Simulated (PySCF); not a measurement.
# Geometry relaxation, with input and output: C₃H₃F₅O (charge +1) (part 1 of 2)

- system: C₃H₃F₅O, charge +1, multiplicity 2
- method: PBE0-D3(BJ)/def2-SVP geometry optimisation, gas phase (PySCF 2.14.0)

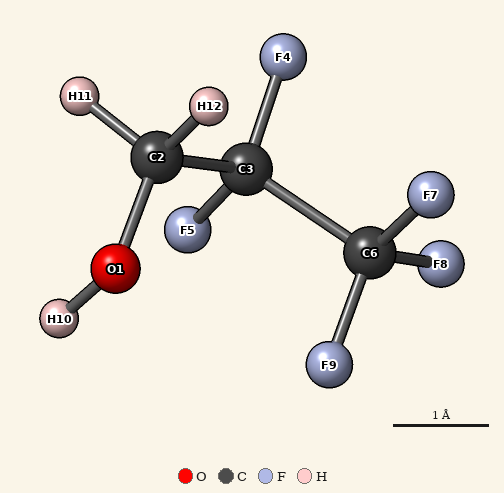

**Figure 1.** The structure as given in the input (ball-and-stick view, seen at a tilt; atoms are numbered from 1 in the order of the input). Bond lengths as drawn: C–C 1.59 to 1.63 Å, C–F 1.31 to 1.32 Å, C–H 1.10 to 1.12 Å, C–O 1.34 Å and H–O 0.98 Å.

Input:
```
{"job": {"xc": "PBE0", "basis": "def2-SVP", "d3": "d3bj", "grid": 1, "kind": "geom"}, "charge": 1, "multiplicity": 2}
O     -1.778229    -0.103387    -0.537249
C     -0.921459     0.791393    -0.029162
C      0.612769     0.402758    -0.197717
F      1.401935     1.320705     0.316384
F      0.923611     0.224361    -1.473257
C      0.855796    -1.010629     0.571779
F      0.571056    -0.865846     1.842558
F      2.111201    -1.332014     0.402291
F      0.064228    -1.907017     0.022576
H     -1.760122    -0.236528    -1.507478
H     -0.938122     1.775270    -0.558731
H     -1.137965     0.933610     1.041139
```

The first line tells a small driver script what to run in PySCF; the rest is the geometry in Å.

Hardware: 1 CPU thread, shared host.

Launched with:
```bash
OMP_NUM_THREADS=1 python <driver script> task.json out
```

Output:
```
step   0  E = -688.97021548  max force = 0.034406
step   1  E = -688.97410589  max force = 0.008326
step   2  E = -688.97525027  max force = 0.007947
step   3  E = -688.97569801  max force = 0.005486
step   4  E = -688.97616699  max force = 0.005913
step   5  E = -688.97628022  max force = 0.004116
step   6  E = -688.97637276  max force = 0.001297
step   7  E = -688.97639380  max force = 0.001109
step   8  E = -688.97642088  max force = 0.001006
step   9  E = -688.97643100  max force = 0.001305
step  10  E = -688.97643714  max force = 0.001854
step  11  E = -688.97641168  max force = 0.002994
step  12  E = -688.97645126  max force = 0.002776
step  13  E = -688.97654403  max force = 0.001123
step  14  E = -688.97656128  max force = 0.000554
step  15  E = -688.97658664  max force = 0.001979
step  16  E = -688.97660343  max force = 0.002808
step  17  E = -688.97662861  max force = 0.001605
step  18  E = -688.97663884  max force = 0.000454
step  19  E = -688.97663931  max force = 0.000268
optimisation converged
```

Trajectory as extended XYZ (Å, eV, eV/Å), 20 frames, from step=0 to step=19:
```
12
Properties=species:S:1:pos:R:3:forces:R:3 step=0 energy=-18747.83449
O    -1.7782   -0.1034   -0.5373    0.0642  -0.2166   0.1459
C    -0.9215    0.7914   -0.0292   -0.7974   0.4675   0.2238
C     0.6128    0.4028   -0.1977    1.7692  -0.3093  -0.4744
F     1.4019    1.3207    0.3164   -0.8472  -0.3830  -0.0823
F     0.9236    0.2244   -1.4733   -0.5352   0.0630   0.5320
C     0.8558   -1.0106    0.5718    0.0795  -0.2655   0.2238
F     0.5711   -0.8659    1.8426    0.0088   0.1567  -0.1965
F     2.1112   -1.3320    0.4023   -0.2505   0.2282  -0.0512
F     0.0642   -1.9070    0.0226    0.0269   0.2284  -0.0489
H    -1.7601   -0.2365   -1.5075    0.1472   0.2306  -0.0519
H    -0.9381    1.7753   -0.5587    0.1830  -0.0747  -0.2078
H    -1.1380    0.9336    1.0411    0.1515  -0.1253  -0.0125
12
Properties=species:S:1:pos:R:3:forces:R:3 step=1 energy=-18747.94035
O    -1.8364   -0.1323   -0.2325    0.0709   0.0210  -0.0712
C    -0.9440    0.8019    0.0770   -0.4281   0.2584  -0.0277
C     0.5813    0.2989   -0.3614   -0.1451  -0.3606  -0.3346
F     1.3874    1.2972   -0.2502    0.1793   0.1152   0.1708
F     0.4466   -0.0810   -1.6083    0.3000  -0.0799  -0.0981
C     0.9827   -0.9401    0.5624   -0.0601   0.2389  -0.1163
F     0.9986   -0.5467    1.8106    0.0029  -0.0260  -0.0211
F     2.1661   -1.3166    0.1611    0.0195  -0.0754   0.0761
F     0.0883   -1.8800    0.3713    0.0739  -0.0244   0.0565
H    -1.9711   -0.2211   -1.2017   -0.0644   0.0078   0.1667
H    -0.9656    1.7005   -0.5776    0.0050  -0.0276   0.0481
H    -0.9316    1.0129    1.1519    0.0463  -0.0474   0.1508
12
Properties=species:S:1:pos:R:3:forces:R:3 step=2 energy=-18747.97149
O    -1.8544   -0.1247   -0.2206    0.1702  -0.0031  -0.0360
C    -0.9481    0.8035    0.0621   -0.3224   0.1360   0.0084
C     0.5935    0.2907   -0.3856    0.1717  -0.4087  -0.3313
F     1.4039    1.2843   -0.2314   -0.0400   0.1238   0.0418
F     0.5252   -0.0954   -1.6376    0.0002   0.1528   0.2991
C     0.9782   -0.9337    0.5573   -0.0325  -0.0604   0.0026
F     0.9513   -0.5284    1.8010    0.0042   0.0554   0.0737
F     2.1783   -1.3109    0.2089    0.0073   0.0241  -0.0278
F     0.1057   -1.8914    0.3578   -0.0308  -0.0049  -0.0172
H    -2.0458   -0.2058   -1.1776   -0.0578   0.0395   0.0288
H    -0.9778    1.7115   -0.5760    0.0149  -0.0336  -0.0349
H    -0.9076    0.9940    1.1445    0.1152  -0.0209  -0.0071
12
Properties=species:S:1:pos:R:3:forces:R:3 step=3 energy=-18747.98368
O    -1.8542   -0.1236   -0.2195    0.1347  -0.0225   0.0261
C    -0.9478    0.8051    0.0508   -0.2821   0.1134  -0.0252
C     0.6016    0.2807   -0.3929    0.2524  -0.2431  -0.1473
F     1.4005    1.2832   -0.2188   -0.0524   0.0635   0.0134
F     0.5553   -0.0954   -1.6428   -0.0519   0.0953   0.1868
C     0.9742   -0.9377    0.5601   -0.0509  -0.0145  -0.0460
F     0.9305   -0.5214    1.8012    0.0066  -0.0032   0.0380
F     2.1804   -1.3115    0.2286    0.0061  -0.0061  -0.0085
F     0.1065   -1.8987    0.3538    0.0110   0.0108   0.0164
H    -2.0910   -0.1843   -1.1666   -0.0449   0.0562  -0.0102
H    -0.9782    1.7134   -0.5856    0.0122  -0.0491  -0.0164
H    -0.8753    0.9839    1.1345    0.0593  -0.0006  -0.0270
12
Properties=species:S:1:pos:R:3:forces:R:3 step=4 energy=-18747.99644
O    -1.8572   -0.1163   -0.2181    0.0438  -0.0444   0.0503
C    -0.9533    0.8142    0.0253   -0.1628   0.0223  -0.0217
C     0.6215    0.2605   -0.3998    0.3041   0.0474   0.2774
F     1.3923    1.2835   -0.1931   -0.0505  -0.0728  -0.0273
F     0.6041   -0.0931   -1.6441   -0.0827  -0.0489  -0.1554
C     0.9751   -0.9521    0.5639   -0.0388  -0.0057  -0.0225
F     0.9102   -0.5319    1.8051   -0.0142   0.0239  -0.0234
F     2.1889   -1.3255    0.2584    0.0385   0.0040  -0.0318
F     0.1173   -1.9197    0.3516   -0.0203   0.0258  -0.0143
H    -2.1911   -0.1198   -1.1361   -0.0182   0.0272  -0.0365
H    -0.9816    1.7142   -0.6166    0.0110  -0.0139   0.0001
H    -0.8238    0.9796    1.1063   -0.0098   0.0351   0.0052
12
Properties=species:S:1:pos:R:3:forces:R:3 step=5 energy=-18747.99952
O    -1.8536   -0.1193   -0.2122    0.0155  -0.0046   0.0203
C    -0.9549    0.8167    0.0251   -0.1198   0.0106  -0.0044
C     0.6286    0.2575   -0.3965    0.2117   0.0896   0.1596
F     1.3980    1.2807   -0.1911   -0.0464  -0.0723  -0.0334
F     0.6028   -0.0946   -1.6422   -0.0509  -0.0231  -0.1149
C     0.9758   -0.9545    0.5619   -0.0533   0.0598  -0.0519
F     0.9117   -0.5312    1.8023    0.0146  -0.0328  -0.0016
F     2.1883   -1.3317    0.2528    0.0035  -0.0268   0.0174
F     0.1104   -1.9144    0.3466    0.0242  -0.0202   0.0203
H    -2.2006   -0.1154   -1.1260   -0.0023   0.0055  -0.0089
H    -0.9831    1.7112   -0.6229    0.0082  -0.0046  -0.0025
H    -0.8212    0.9889    1.1050   -0.0050   0.0188   0.0001
12
Properties=species:S:1:pos:R:3:forces:R:3 step=6 energy=-18748.00204
O    -1.8518   -0.1175   -0.2008    0.0005   0.0398   0.0058
C    -0.9590    0.8250    0.0268   -0.0667  -0.0042   0.0166
C     0.6361    0.2560   -0.3928    0.0558   0.0429  -0.0370
F     1.4061    1.2770   -0.1955   -0.0132  -0.0423  -0.0017
F     0.5907   -0.0926   -1.6421   -0.0006  -0.0032   0.0023
C     0.9778   -0.9594    0.5577   -0.0096   0.0064   0.0006
F     0.9234   -0.5421    1.8007   -0.0027  -0.0044  -0.0049
F     2.1869   -1.3457    0.2434    0.0046  -0.0044   0.0029
F     0.1071   -1.9151    0.3448    0.0086  -0.0034   0.0042
H    -2.2093   -0.1132   -1.1111    0.0140  -0.0137   0.0167
H    -0.9850    1.7106   -0.6327    0.0062  -0.0028  -0.0024
H    -0.8207    1.0105    1.1044    0.0030  -0.0107  -0.0032
12
Properties=species:S:1:pos:R:3:forces:R:3 step=7 energy=-18748.00261
O    -1.8526   -0.1141   -0.1895   -0.0062   0.0290   0.0027
C    -0.9599    0.8291    0.0296   -0.0301  -0.0074   0.0274
C     0.6381    0.2554   -0.3953    0.0123   0.0000  -0.0570
F     1.4105    1.2734   -0.1998    0.0037  -0.0052  -0.0007
F     0.5858   -0.0923   -1.6449    0.0033   0.0066   0.0184
C     0.9777   -0.9610    0.5533   -0.0031  -0.0060   0.0068
F     0.9240   -0.5446    1.7966    0.0003  -0.0010   0.0026
F     2.1864   -1.3493    0.2389   -0.0006   0.0026   0.0027
F     0.1060   -1.9158    0.3404    0.0044  -0.0029  -0.0019
H    -2.2129   -0.1157   -1.0984    0.0075  -0.0116   0.0081
H    -0.9855    1.7113   -0.6340    0.0019   0.0006  -0.0064
H    -0.8152    1.0174    1.1058    0.0065  -0.0047  -0.0027
12
Properties=species:S:1:pos:R:3:forces:R:3 step=8 energy=-18748.00335
O    -1.8569   -0.1043   -0.1595   -0.0072  -0.0040   0.0069
C    -0.9604    0.8375    0.0388    0.0294  -0.0028   0.0176
C     0.6403    0.2532   -0.4040   -0.0477  -0.0517  -0.0475
F     1.4183    1.2660   -0.2138    0.0232   0.0388   0.0020
F     0.5723   -0.0920   -1.6533    0.0015   0.0110   0.0273
C     0.9781   -0.9654    0.5419    0.0098  -0.0106   0.0069
F     0.9252   -0.5515    1.7863   -0.0002  -0.0003   0.0014
F     2.1869   -1.3544    0.2272   -0.0063   0.0073   0.0014
F     0.1066   -1.9198    0.3279   -0.0018   0.0045  -0.0067
H    -2.2241   -0.1206   -1.0651   -0.0023   0.0003  -0.0027
H    -0.9868    1.7124   -0.6345   -0.0029   0.0028  -0.0054
H    -0.7973    1.0326    1.1108    0.0046   0.0048  -0.0013
12
Properties=species:S:1:pos:R:3:forces:R:3 step=9 energy=-18748.00362
O    -1.8593   -0.0963   -0.1294   -0.0085  -0.0233   0.0061
C    -0.9587    0.8440    0.0491    0.0633   0.0062   0.0011
C     0.6404    0.2510   -0.4133   -0.0671  -0.0469  -0.0117
F     1.4233    1.2607   -0.2294    0.0229   0.0385  -0.0008
F     0.5571   -0.0920   -1.6616   -0.0005   0.0082   0.0156
C     0.9788   -0.9692    0.5300    0.0173  -0.0068   0.0032
F     0.9268   -0.5584    1.7755    0.0010   0.0014   0.0010
F     2.1875   -1.3578    0.2141   -0.0067   0.0068  -0.0004
F     0.1072   -1.9230    0.3145   -0.0069  -0.0008  -0.0087
H    -2.2346   -0.1235   -1.0312   -0.0099   0.0062  -0.0050
H    -0.9885    1.7128   -0.6322   -0.0068   0.0007  -0.0004
H    -0.7778    1.0454    1.1168    0.0020   0.0099   0.0002
12
Properties=species:S:1:pos:R:3:forces:R:3 step=10 energy=-18748.00379
O    -1.8616   -0.0799   -0.0631   -0.0025  -0.0436   0.0047
C    -0.9519    0.8570    0.0727    0.0953   0.0127  -0.0354
C     0.6372    0.2462   -0.4333   -0.0811  -0.0134   0.0538
F     1.4316    1.2499   -0.2652    0.0159   0.0192  -0.0042
F     0.5198   -0.0920   -1.6789   -0.0061   0.0001  -0.0121
C     0.9811   -0.9778    0.5026    0.0229   0.0010  -0.0078
F     0.9338   -0.5748    1.7510    0.0011   0.0003  -0.0014
F     2.1890   -1.3639    0.1805   -0.0064   0.0025  -0.0027
F     0.1091   -1.9308    0.2843   -0.0098  -0.0052  -0.0054
H    -2.2588   -0.1258   -0.9547   -0.0177   0.0149  -0.0017
H    -0.9935    1.7137   -0.6233   -0.0113  -0.0020   0.0071
H    -0.7336    1.0720    1.1303   -0.0004   0.0134   0.0052
12
Properties=species:S:1:pos:R:3:forces:R:3 step=11 energy=-18748.00310
O    -1.8547   -0.0456    0.0798    0.0075  -0.0652  -0.0125
C    -0.9311    0.8840    0.1240    0.1238   0.0154  -0.0918
C     0.6256    0.2366   -0.4755   -0.0807   0.0592   0.1540
F     1.4458    1.2256   -0.3440   -0.0005  -0.0266  -0.0122
F     0.4333   -0.0896   -1.7130   -0.0172  -0.0155  -0.0459
C     0.9833   -0.9975    0.4411    0.0254   0.0055  -0.0255
F     0.9511   -0.6129    1.6959    0.0022   0.0011  -0.0008
F     2.1871   -1.3794    0.1006   -0.0033  -0.0044  -0.0062
F     0.1079   -1.9467    0.2192   -0.0133  -0.0114   0.0016
H    -2.3056   -0.1232   -0.7836   -0.0263   0.0274   0.0073
H    -1.0062    1.7172   -0.5977   -0.0168  -0.0046   0.0204
H    -0.6341    1.1253    1.1558   -0.0007   0.0189   0.0116
```

Time and hardware: the PBE0-D3(BJ)/def2-SVP geometry optimisation behind this (12 atoms in its input) needed 3.7 min on one thread of AMD EPYC 7B13, with a peak memory of 0.64 GiB. The machine was shared, so the time is rough.
